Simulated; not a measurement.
# AlCl2 (SMILES [Cl][Al][Cl]): methods side by side

AlCl2: 3 atoms, total charge 0, spin state doublet. SMILES: `[Cl][Al][Cl]`. The coordinates come from a PBE0-D4/def2-TZVP relaxation.

```xyz
3

Cl    1.3748    0.8683    0.8387
Al   -0.4321    0.5207   -0.1772
Cl   -0.9536   -1.4538   -0.6747
```

Each level gives the energy change with the Cl1–Al2 bond stretched from 2.102 to 5.255 Å (eV). The values are calculated.

```tsv
level	kind	program	value (eV)	less FCI/STO-3G	CPU time (all runs)
UHF/STO-3G	Hartree–Fock	unnamed code	3.09	+0.28	1.4 s
USVWN5/STO-3G	LDA	unnamed code	3.66	+0.85	8.1 s
UBLYP/STO-3G	GGA	unnamed code	3.07	+0.26	15 s
U-r2SCAN0/STO-3G	hybrid meta-GGA	unnamed code	3.72	+0.91	29 s
U-wB97M-V/STO-3G	range-separated hybrid	unnamed code	3.47	+0.66	1.7 min
UB2PLYP/STO-3G	double hybrid	unnamed code	3.29	+0.48	8.3 s
UMP2/STO-3G	perturbation theory	unnamed code	2.98	+0.17	1.8 s
UCCSDTQ/STO-3G	coupled cluster or CI	unnamed code	2.81	0.00	1.9 min
FCI/STO-3G	exact in the basis	unnamed code	2.81	0.00	2.4 s
```

FCI/STO-3G is exact within its basis and frozen core, so for wave-function methods in that basis the difference is their error; functionals converge differently with the basis, so for them it is only a difference. The first shape isn't each level's own minimum. The values span 2.81 to 3.72 eV. All rows use very small basis sets, so even the best lies far from the true value. CPU times are rough (shared hosts): they show what a rung costs within a factor of a few.

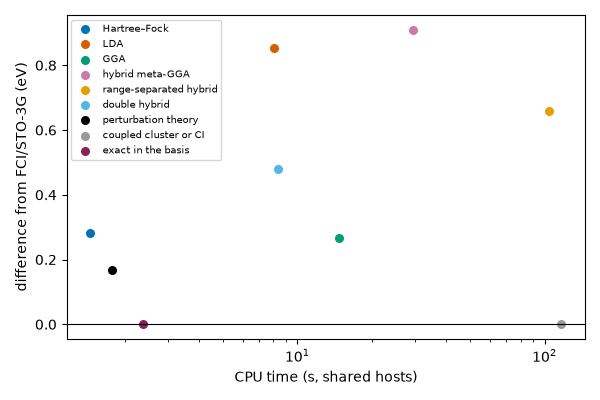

Difference from FCI/STO-3G against processor time, one point a level.

Hardware used for the timed runs behind this: one thread of Arm Neoverse V2. The machines were shared with other jobs. The program was a development build.
